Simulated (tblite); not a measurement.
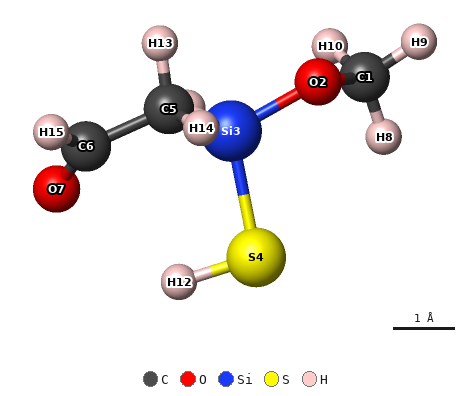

Fig. 1: The starting structure (ball-and-stick view, seen at a tilt; atoms are numbered from 1 in the order of the input).

C₃H₈O₂SSi: geometry relaxation (part 1 of 4)

The run: geometry relaxation of C₃H₈O₂SSi, SMILES CO[Si@@H](S)CC=O. Method and program: GFN2-xTB geometry optimisation, gas phase (tblite 0.8.0).

It belongs to a series of runs on one base structure; here: H on C replaced by CHO.

## Input file
```
{"job": {"kind": "relax", "xc": "GFN2-xTB", "basis": "xTB"}, "charge": 0, "multiplicity": 1}
C      2.747600    -0.102500    -0.407700
O      1.653400     0.350400     0.388800
Si     0.120600    -0.136700     0.001500
S     -0.091100    -2.183300     0.563700
C     -1.175500     0.873500     0.866100
C     -2.611800     0.573900     0.521200
O     -2.980400    -0.264800    -0.288400
H      2.850800    -1.184800    -0.365000
H      3.664900     0.336200    -0.009300
H      2.623100     0.233900    -1.440100
H     -0.028400    -0.036600    -1.476200
H     -1.335200    -2.344300     0.084400
H     -1.022600     1.937300     0.642900
H     -1.067800     0.761400     1.941000
H     -3.351900     1.194300     1.069900
```

The first line tells a small driver script what to run in tblite; the rest is the geometry in Å.

Launched with:
```bash
OMP_NUM_THREADS=1 python <driver script> task.json out
```

## The program's output
```
step      E/eV     max force
  0    -643.42690    1.818
  1    -643.47511    2.312
  2    -643.51238    0.387
  3    -643.52288    0.313
  4    -643.54808    0.345
  5    -643.55995    0.330
  6    -643.57541    0.265
  7    -643.58566    0.238
  8    -643.59867    0.299
  9    -643.60988    0.289
 10    -643.62035    0.228
 11    -643.62976    0.223
 12    -643.63887    0.267
 13    -643.64723    0.261
 14    -643.65357    0.218
 15    -643.65755    0.185
 16    -643.66055    0.158
 17    -643.66283    0.110
 18    -643.66445    0.103
 19    -643.66567    0.068
 20    -643.66669    0.092
 21    -643.66777    0.088
 22    -643.66898    0.094
 23    -643.67026    0.101
 24    -643.67163    0.110
 25    -643.67321    0.135
 26    -643.67489    0.120
 27    -643.67648    0.128
 28    -643.67804    0.114
 29    -643.67976    0.091
 30    -643.68169    0.091
 31    -643.68354    0.090
 32    -643.68497    0.082
 33    -643.68618    0.093
 34    -643.68729    0.093
 35    -643.68805    0.071
 36    -643.68850    0.048
 37    -643.68879    0.036
 38    -643.68903    0.035
 39    -643.68924    0.040
 40    -643.68942    0.048
 41    -643.68958    0.037
 42    -643.68970    0.029
 43    -643.68981    0.025
 44    -643.68988    0.017
 45    -643.68994    0.017
 46    -643.69000    0.019
 47    -643.69008    0.024
 48    -643.69018    0.024
 49    -643.69028    0.025
 50    -643.69039    0.025
 51    -643.69049    0.027
 52    -643.69058    0.027
 53    -643.69066    0.024
 54    -643.69072    0.023
 55    -643.69078    0.023
 56    -643.69084    0.023
 57    -643.69092    0.028
 58    -643.69098    0.024
 59    -643.69103    0.017
 60    -643.69106    0.019
 61    -643.69111    0.023
 62    -643.69118    0.030
 63    -643.69127    0.028
 64    -643.69134    0.023
 65    -643.69139    0.019
 66    -643.69142    0.015
 67    -643.69144    0.014
 68    -643.69145    0.007
```

## Trajectory as extended XYZ (Å, eV, eV/Å), 53 of the 69 frames kept, from step=0 to step=68
```
15
Properties=species:S:1:pos:R:3:forces:R:3 step=0 energy=-643.42690
C     2.7476   -0.1025   -0.4077   -0.0870   0.4340   0.4150
O     1.6534    0.3504    0.3888   -0.4290  -0.4650  -0.6170
Si    0.1206   -0.1367    0.0015    0.9470  -0.2830  -1.0900
S    -0.0911   -2.1833    0.5637   -0.3510  -0.3860  -0.1270
C    -1.1755    0.8735    0.8661   -0.7660   0.8040   0.2420
C    -2.6118    0.5739    0.5212    0.0640  -1.1510  -1.0690
O    -2.9804   -0.2648   -0.2884    0.6180   1.2030   1.2150
H     2.8508   -1.1848   -0.3650   -0.1900  -0.0410  -0.0540
H     3.6649    0.3362   -0.0093   -0.1540   0.0790   0.0930
H     2.6231    0.2339   -1.4401   -0.0320  -0.1610   0.0900
H    -0.0284   -0.0366   -1.4762   -0.0040  -0.0220   0.4110
H    -1.3352   -2.3443    0.0844    0.3900   0.1080   0.1860
H    -1.0226    1.9373    0.6429   -0.0760  -0.1290   0.1820
H    -1.0678    0.7614    1.9410   -0.0830   0.1400   0.2290
H    -3.3519    1.1943    1.0699    0.1540  -0.1300  -0.1060
15
Properties=species:S:1:pos:R:3:forces:R:3 step=1 energy=-643.47511
C     2.7464   -0.0963   -0.4018   -0.0680   0.0750   0.1430
O     1.6472    0.3438    0.3799   -0.1680  -0.2640  -0.4020
Si    0.1341   -0.1408   -0.0141    0.0570  -0.0580  -0.4360
S    -0.0961   -2.1888    0.5619   -0.1070  -0.2680  -0.0770
C    -1.1865    0.8850    0.8696    0.0150   0.0150  -0.0180
C    -2.6109    0.5575    0.5060    0.8210   1.5640   1.4910
O    -2.9715   -0.2476   -0.2711   -0.4350  -1.3760  -1.2640
H     2.8481   -1.1854   -0.3658   -0.1610   0.1210  -0.0370
H     3.6627    0.3374   -0.0079   -0.0740   0.1460   0.1660
H     2.6226    0.2316   -1.4388    0.0010  -0.1350   0.1170
H    -0.0285   -0.0369   -1.4703   -0.0200  -0.0230   0.0990
H    -1.3297   -2.3428    0.0871    0.1650   0.0750   0.0970
H    -1.0237    1.9354    0.6455   -0.1000   0.1650   0.1240
H    -1.0690    0.7634    1.9443   -0.1350   0.1420   0.1390
H    -3.3497    1.1925    1.0683    0.2090  -0.1810  -0.1430
15
Properties=species:S:1:pos:R:3:forces:R:3 step=3 energy=-643.52288
C     2.7448   -0.0939   -0.3977    0.0270  -0.0090   0.0060
O     1.6416    0.3362    0.3682   -0.1590  -0.0870  -0.1750
Si    0.1356   -0.1445   -0.0276   -0.2190  -0.1330  -0.0700
S    -0.0987   -2.1965    0.5595    0.0790  -0.1180  -0.0500
C    -1.1853    0.8876    0.8706    0.2320   0.0080   0.0170
C    -2.6010    0.5691    0.5167    0.0870  -0.1160  -0.1170
O    -2.9695   -0.2557   -0.2769    0.2500   0.1030   0.1580
H     2.8432   -1.1820   -0.3668   -0.0970   0.0610  -0.0090
H     3.6601    0.3419   -0.0027   -0.0950   0.1320   0.1710
H     2.6228    0.2274   -1.4354    0.0340  -0.0860   0.0460
H    -0.0294   -0.0375   -1.4682   -0.0610  -0.0120  -0.1620
H    -1.3252   -2.3404    0.0899   -0.0260   0.0420   0.0290
H    -1.0264    1.9403    0.6497   -0.0570   0.1390   0.1200
H    -1.0727    0.7680    1.9486   -0.0820   0.1290   0.0640
H    -3.3444    1.1880    1.0650    0.0870  -0.0510  -0.0290
15
Properties=species:S:1:pos:R:3:forces:R:3 step=4 energy=-643.54808
C     2.7449   -0.0929   -0.3941    0.0030   0.0570   0.0010
O     1.6282    0.3247    0.3479   -0.2180   0.0680   0.0370
Si    0.1231   -0.1553   -0.0432   -0.0600  -0.1610   0.1380
S    -0.0964   -2.2100    0.5546    0.1360   0.0030  -0.0640
C    -1.1697    0.8890    0.8722   -0.0940   0.2620   0.1070
C    -2.5886    0.5719    0.5187    0.2470  -0.1680  -0.1220
O    -2.9527   -0.2561   -0.2720    0.2140  -0.0100   0.0350
H     2.8331   -1.1750   -0.3683    0.0400  -0.1620   0.0450
H     3.6526    0.3536    0.0120   -0.1560   0.0580   0.1330
H     2.6249    0.2187   -1.4294    0.0860   0.0210  -0.1380
H    -0.0336   -0.0387   -1.4757   -0.1240  -0.0220  -0.3210
H    -1.3228   -2.3359    0.0940   -0.1390  -0.0190   0.0000
H    -1.0320    1.9534    0.6602    0.0300  -0.0750   0.0970
H    -1.0808    0.7795    1.9560    0.0310   0.0660  -0.0260
H    -3.3346    1.1810    1.0602    0.0030   0.0810   0.0770
15
Properties=species:S:1:pos:R:3:forces:R:3 step=5 energy=-643.55995
C     2.7443   -0.0918   -0.3921   -0.0540   0.0460  -0.0010
O     1.6177    0.3192    0.3368   -0.1720   0.1260   0.1030
Si    0.1145   -0.1637   -0.0503   -0.0090  -0.0910   0.1190
S    -0.0931   -2.2179    0.5507    0.0880   0.0280  -0.0850
C    -1.1619    0.8932    0.8749   -0.1810   0.2580   0.0990
C    -2.5779    0.5721    0.5190    0.1880  -0.1070  -0.0590
O    -2.9399   -0.2575   -0.2696    0.2090  -0.0810  -0.0340
H     2.8281   -1.1733   -0.3684    0.1020  -0.1930   0.0750
H     3.6459    0.3614    0.0226   -0.1860   0.0160   0.1060
H     2.6275    0.2142   -1.4282    0.1110   0.0660  -0.1780
H    -0.0380   -0.0398   -1.4849   -0.1470  -0.0390  -0.2730
H    -1.3235   -2.3336    0.0965   -0.1310  -0.0470   0.0120
H    -1.0347    1.9603    0.6676    0.0850  -0.1050   0.0640
H    -1.0849    0.7872    1.9598    0.0880   0.0330  -0.0280
H    -3.3286    1.1780    1.0585    0.0110   0.0930   0.0810
15
Properties=species:S:1:pos:R:3:forces:R:3 step=7 energy=-643.58566
C     2.7366   -0.0895   -0.3879   -0.1560  -0.0410  -0.0260
O     1.5882    0.3136    0.3153    0.0280   0.1350   0.0610
Si    0.0916   -0.1835   -0.0652    0.0190   0.1900  -0.0880
S    -0.0842   -2.2357    0.5357   -0.1000   0.0400  -0.1360
C    -1.1496    0.9093    0.8843   -0.0860  -0.0310  -0.0050
C    -2.5500    0.5710    0.5196   -0.1010   0.0540   0.0660
O    -2.8971   -0.2665   -0.2666    0.1880  -0.1270  -0.0730
H     2.8224   -1.1762   -0.3638    0.1350  -0.0170   0.1180
H     3.6197    0.3799    0.0531   -0.2180  -0.0740   0.0240
H     2.6402    0.2072   -1.4328    0.1140   0.0820  -0.0410
H    -0.0569   -0.0454   -1.5157   -0.1620  -0.0870   0.0550
H    -1.3298   -2.3314    0.1041   -0.0290  -0.0990   0.0610
H    -1.0346    1.9748    0.6870    0.1750  -0.0030  -0.0360
H    -1.0889    0.8066    1.9689    0.1710  -0.0330   0.0250
H    -3.3119    1.1739    1.0568    0.0230   0.0100  -0.0060
15
Properties=species:S:1:pos:R:3:forces:R:3 step=8 energy=-643.59867
C     2.7276   -0.0897   -0.3872   -0.1130  -0.0540  -0.0200
O     1.5743    0.3167    0.3085    0.0830   0.0640  -0.0530
Si    0.0805   -0.1873   -0.0730    0.0020   0.2550  -0.1570
S    -0.0822   -2.2422    0.5237   -0.1430   0.0640  -0.1420
C    -1.1474    0.9173    0.8893    0.0650  -0.1500  -0.0400
C    -2.5395    0.5702    0.5204   -0.1520   0.0690   0.0650
O    -2.8690   -0.2745   -0.2669    0.1280  -0.0590  -0.0110
H     2.8250   -1.1796   -0.3571    0.0660   0.1220   0.1060
H     3.5990    0.3862    0.0689   -0.1660  -0.0840  -0.0070
H     2.6507    0.2071   -1.4378    0.0650   0.0360   0.0960
H    -0.0721   -0.0511   -1.5310   -0.1500  -0.0910   0.2000
H    -1.3352   -2.3340    0.1096   -0.0010  -0.1100   0.0680
H    -1.0283    1.9809    0.6953    0.1700   0.0500  -0.0700
H    -1.0845    0.8148    1.9734    0.1720  -0.0540   0.0350
H    -3.3035    1.1732    1.0566   -0.0260  -0.0570  -0.0700
15
Properties=species:S:1:pos:R:3:forces:R:3 step=9 energy=-643.60988
C     2.7181   -0.0906   -0.3871   -0.0310  -0.0350   0.0020
O     1.5637    0.3215    0.3029    0.0740  -0.0030  -0.1470
Si    0.0719   -0.1856   -0.0812   -0.0220   0.2140  -0.1500
S    -0.0827   -2.2455    0.5107   -0.1220   0.1000  -0.1320
C    -1.1456    0.9225    0.8931    0.1720  -0.1560  -0.0390
C    -2.5328    0.5698    0.5215   -0.0970   0.0430   0.0360
O    -2.8428   -0.2823   -0.2673    0.0470   0.0210   0.0570
H     2.8292   -1.1812   -0.3491   -0.0210   0.1910   0.0800
H     3.5779    0.3895    0.0819   -0.0650  -0.0580  -0.0100
H     2.6611    0.2084   -1.4409    0.0060  -0.0130   0.1800
H    -0.0883   -0.0578   -1.5410   -0.1350  -0.0740   0.2440
H    -1.3406   -2.3388    0.1153   -0.0140  -0.1080   0.0560
H    -1.0189    1.9856    0.7008    0.1400   0.0480  -0.0790
H    -1.0766    0.8202    1.9774    0.1570  -0.0670   0.0180
H    -3.2978    1.1723    1.0557   -0.0890  -0.1050  -0.1150
15
Properties=species:S:1:pos:R:3:forces:R:3 step=10 energy=-643.62035
C     2.7091   -0.0916   -0.3869    0.0580   0.0100   0.0340
O     1.5551    0.3265    0.2959    0.0190  -0.0390  -0.1890
Si    0.0645   -0.1801   -0.0904   -0.0420   0.0950  -0.0730
S    -0.0853   -2.2456    0.4963   -0.0590   0.1300  -0.1070
C    -1.1422    0.9258    0.8962    0.2000  -0.0770  -0.0150
C    -2.5277    0.5697    0.5230    0.0210   0.0040   0.0050
O    -2.8185   -0.2891   -0.2669   -0.0380   0.0810   0.1010
H     2.8331   -1.1799   -0.3400   -0.0980   0.1700   0.0480
H     3.5574    0.3909    0.0932    0.0680  -0.0050   0.0120
H     2.6707    0.2097   -1.4410   -0.0450  -0.0470   0.1830
H    -0.1061   -0.0653   -1.5459   -0.1250  -0.0400   0.1830
H    -1.3465   -2.3456    0.1214   -0.0540  -0.0950   0.0340
H    -1.0074    1.9894    0.7040    0.0970   0.0100  -0.0690
H    -1.0657    0.8234    1.9808    0.1370  -0.0730  -0.0140
H    -3.2950    1.1699    1.0530   -0.1380  -0.1250  -0.1320
15
Properties=species:S:1:pos:R:3:forces:R:3 step=12 energy=-643.63887
C     2.6982   -0.0908   -0.3831    0.1420   0.1050   0.0950
O     1.5382    0.3327    0.2721   -0.0750   0.0240  -0.0850
Si    0.0497   -0.1691   -0.1096   -0.0280  -0.1400   0.1130
S    -0.0921   -2.2392    0.4650    0.0290   0.0720  -0.0380
C    -1.1267    0.9312    0.9017    0.0330   0.1090   0.0310
C    -2.5131    0.5707    0.5272    0.1500  -0.0150   0.0020
O    -2.7792   -0.2975   -0.2615   -0.1100   0.0650   0.0660
H     2.8327   -1.1705   -0.3218   -0.1410  -0.0440   0.0180
H     3.5281    0.3951    0.1153    0.2460   0.0840   0.0600
H     2.6847    0.2088   -1.4325   -0.0550  -0.0380   0.0050
H    -0.1451   -0.0799   -1.5474   -0.1370   0.0350  -0.1020
H    -1.3607   -2.3626    0.1340   -0.0930  -0.0530   0.0020
H    -0.9824    1.9956    0.7068    0.0370  -0.0560  -0.0280
H    -1.0391    0.8251    1.9858    0.1150  -0.0670  -0.0530
H    -3.2977    1.1583    1.0406   -0.1140  -0.0800  -0.0860
15
Properties=species:S:1:pos:R:3:forces:R:3 step=13 energy=-643.64723
C     2.6963   -0.0878   -0.3784    0.1230   0.1050   0.0920
O     1.5275    0.3354    0.2559   -0.0570   0.0860   0.0070
Si    0.0404   -0.1674   -0.1182   -0.0030  -0.1660   0.1050
S    -0.0951   -2.2351    0.4478    0.0140  -0.0310   0.0020
C    -1.1161    0.9357    0.9051   -0.0730   0.1230   0.0250
C    -2.5018    0.5718    0.5301    0.0880   0.0000   0.0160
O    -2.7614   -0.3001   -0.2566   -0.0840   0.0170   0.0190
H     2.8279   -1.1656   -0.3123   -0.1160  -0.1110   0.0240
H     3.5196    0.4003    0.1289    0.2400   0.0860   0.0550
H     2.6902    0.2065   -1.4270   -0.0150  -0.0150  -0.0700
H    -0.1686   -0.0865   -1.5503   -0.1410   0.0610  -0.1850
H    -1.3696   -2.3722    0.1408   -0.0570  -0.0270   0.0010
H    -0.9691    1.9988    0.7080    0.0240  -0.0460  -0.0100
H    -1.0232    0.8249    1.9877    0.1060  -0.0530  -0.0440
H    -3.3013    1.1493    1.0313   -0.0500  -0.0300  -0.0370
15
Properties=species:S:1:pos:R:3:forces:R:3 step=14 energy=-643.65357
C     2.6969   -0.0837   -0.3728    0.0710   0.0610   0.0570
O     1.5183    0.3390    0.2424   -0.0100   0.1200   0.0640
Si    0.0325   -0.1688   -0.1240    0.0180  -0.1080   0.0190
S    -0.0977   -2.2330    0.4340   -0.0150  -0.1350   0.0360
C    -1.1081    0.9405    0.9080   -0.1120   0.0610  -0.0020
C    -2.4919    0.5729    0.5328   -0.0200   0.0120   0.0200
O    -2.7484   -0.3017   -0.2521   -0.0340  -0.0250  -0.0150
H     2.8214   -1.1630   -0.3041   -0.0790  -0.0870   0.0370
H     3.5174    0.4061    0.1410    0.1720   0.0560   0.0260
H     2.6944    0.2042   -1.4232    0.0330   0.0000  -0.0710
H    -0.1902   -0.0906   -1.5555   -0.1270   0.0710  -0.1620
H    -1.3775   -2.3804    0.1464   -0.0120  -0.0030   0.0030
H    -0.9581    2.0013    0.7087    0.0170  -0.0110   0.0000
H    -1.0085    0.8239    1.9886    0.0900  -0.0340  -0.0260
H    -3.3048    1.1412    1.0228    0.0070   0.0220   0.0130
15
Properties=species:S:1:pos:R:3:forces:R:3 step=16 energy=-643.66055
C     2.7019   -0.0777   -0.3656   -0.0220  -0.0120  -0.0040
O     1.5127    0.3485    0.2347    0.0330   0.0660   0.0310
Si    0.0278   -0.1733   -0.1283    0.0330   0.0220  -0.1040
S    -0.1013   -2.2375    0.4253   -0.0110  -0.1510   0.0450
C    -1.1058    0.9448    0.9091   -0.0130  -0.0730  -0.0480
C    -2.4877    0.5741    0.5354   -0.0990  -0.0040  -0.0050
O    -2.7425   -0.3028   -0.2482    0.0130  -0.0370  -0.0140
H     2.8111   -1.1627   -0.2952   -0.0250   0.0560   0.0530
H     3.5271    0.4125    0.1500    0.0050  -0.0260  -0.0360
H     2.6990    0.2022   -1.4214    0.0820  -0.0030   0.0300
H    -0.2147   -0.0897   -1.5647   -0.0700   0.0530  -0.0040
H    -1.3846   -2.3879    0.1509    0.0130   0.0150   0.0020
H    -0.9477    2.0025    0.7076   -0.0060   0.0210   0.0120
H    -0.9904    0.8195    1.9870    0.0370  -0.0010  -0.0220
H    -3.3094    1.1357    1.0162    0.0290   0.0740   0.0630
15
Properties=species:S:1:pos:R:3:forces:R:3 step=17 energy=-643.66283
C     2.7038   -0.0759   -0.3635   -0.0410  -0.0130  -0.0080
O     1.5129    0.3540    0.2351    0.0230   0.0180  -0.0170
Si    0.0285   -0.1745   -0.1306    0.0270   0.0290  -0.0920
S    -0.1026   -2.2426    0.4252    0.0050  -0.0780   0.0240
C    -1.1070    0.9445    0.9080    0.0430  -0.0860  -0.0540
C    -2.4898    0.5741    0.5359   -0.0600  -0.0150  -0.0130
O    -2.7429   -0.3038   -0.2478   -0.0010  -0.0180   0.0050
H     2.8074   -1.1622   -0.2913   -0.0110   0.0890   0.0540
H     3.5325    0.4133    0.1505   -0.0460  -0.0480  -0.0450
H     2.7020    0.2019   -1.4208    0.0800  -0.0090   0.0600
H    -0.2232   -0.0872   -1.5678   -0.0400   0.0400   0.0450
H    -1.3864   -2.3897    0.1516    0.0110   0.0170   0.0010
H    -0.9450    2.0023    0.7069   -0.0240   0.0020   0.0150
H    -0.9838    0.8173    1.9851    0.0090   0.0060  -0.0340
H    -3.3108    1.1366    1.0163    0.0240   0.0670   0.0570
15
Properties=species:S:1:pos:R:3:forces:R:3 step=18 energy=-643.66445
C     2.7043   -0.0745   -0.3619   -0.0390  -0.0010  -0.0020
O     1.5129    0.3586    0.2347    0.0000  -0.0120  -0.0520
Si    0.0294   -0.1750   -0.1340    0.0140   0.0050  -0.0440
S    -0.1034   -2.2476    0.4250    0.0180   0.0030  -0.0010
C    -1.1073    0.9432    0.9063    0.0620  -0.0670  -0.0480
C    -2.4917    0.5737    0.5361   -0.0030  -0.0150  -0.0080
O    -2.7425   -0.3051   -0.2474   -0.0300   0.0010   0.0230
H     2.8045   -1.1604   -0.2872   -0.0040   0.0730   0.0500
H     3.5350    0.4131    0.1504   -0.0580  -0.0460  -0.0310
H     2.7060    0.2015   -1.4195    0.0680  -0.0100   0.0540
H    -0.2308   -0.0849   -1.5697   -0.0200   0.0290   0.0520
H    -1.3878   -2.3908    0.1524    0.0110   0.0160   0.0000
H    -0.9433    2.0020    0.7068   -0.0360  -0.0240   0.0130
H    -0.9784    0.8158    1.9832   -0.0100   0.0020  -0.0440
H    -3.3113    1.1385    1.0175    0.0280   0.0450   0.0380
15
Properties=species:S:1:pos:R:3:forces:R:3 step=20 energy=-643.66669
C     2.7023   -0.0722   -0.3591   -0.0040   0.0080   0.0030
O     1.5097    0.3640    0.2286   -0.0350  -0.0030  -0.0540
Si    0.0294   -0.1768   -0.1420   -0.0130  -0.0380   0.0400
S    -0.1035   -2.2538    0.4217    0.0240   0.0840  -0.0300
C    -1.1037    0.9400    0.9026    0.0090  -0.0030  -0.0140
C    -2.4911    0.5730    0.5368    0.0550   0.0000   0.0130
O    -2.7402   -0.3077   -0.2450   -0.0780   0.0090   0.0300
H     2.7999   -1.1549   -0.2777    0.0030  -0.0230   0.0380
H     3.5329    0.4121    0.1523   -0.0200   0.0010   0.0290
H     2.7162    0.2002   -1.4154    0.0350  -0.0020  -0.0170
H    -0.2453   -0.0812   -1.5718   -0.0040   0.0170   0.0020
H    -1.3899   -2.3923    0.1547    0.0160   0.0150   0.0010
H    -0.9416    2.0009    0.7085   -0.0310  -0.0460  -0.0100
H    -0.9705    0.8147    1.9790   -0.0140  -0.0240  -0.0340
H    -3.3090    1.1421    1.0197    0.0550   0.0050   0.0030
15
Properties=species:S:1:pos:R:3:forces:R:3 step=21 energy=-643.66777
C     2.7007   -0.0709   -0.3575    0.0180   0.0000   0.0000
O     1.5064    0.3663    0.2228   -0.0330   0.0170  -0.0380
Si    0.0282   -0.1789   -0.1459   -0.0220  -0.0300   0.0450
S    -0.1029   -2.2550    0.4185    0.0220   0.0770  -0.0310
C    -1.1006    0.9381    0.9003   -0.0290   0.0200   0.0060
C    -2.4888    0.5727    0.5376    0.0430   0.0040   0.0190
O    -2.7399   -0.3089   -0.2426   -0.0850   0.0000   0.0230
H     2.7975   -1.1522   -0.2716    0.0060  -0.0640   0.0280
H     3.5303    0.4120    0.1549   -0.0010   0.0270   0.0590
H     2.7228    0.1991   -1.4134    0.0190  -0.0010  -0.0490
H    -0.2534   -0.0791   -1.5729   -0.0010   0.0100  -0.0220
H    -1.3905   -2.3927    0.1562    0.0210   0.0150   0.0020
H    -0.9414    1.9997    0.7095   -0.0150  -0.0350  -0.0280
H    -0.9669    0.8140    1.9762   -0.0080  -0.0390  -0.0130
H    -3.3059    1.1437    1.0207    0.0650  -0.0010  -0.0020
```

The GFN2-xTB geometry optimisation behind this (15 atoms in its input) took 0.77 s of wall time on one thread of Arm Neoverse N1, with a peak memory of 0.18 GiB. The host was shared, so the time is rough.
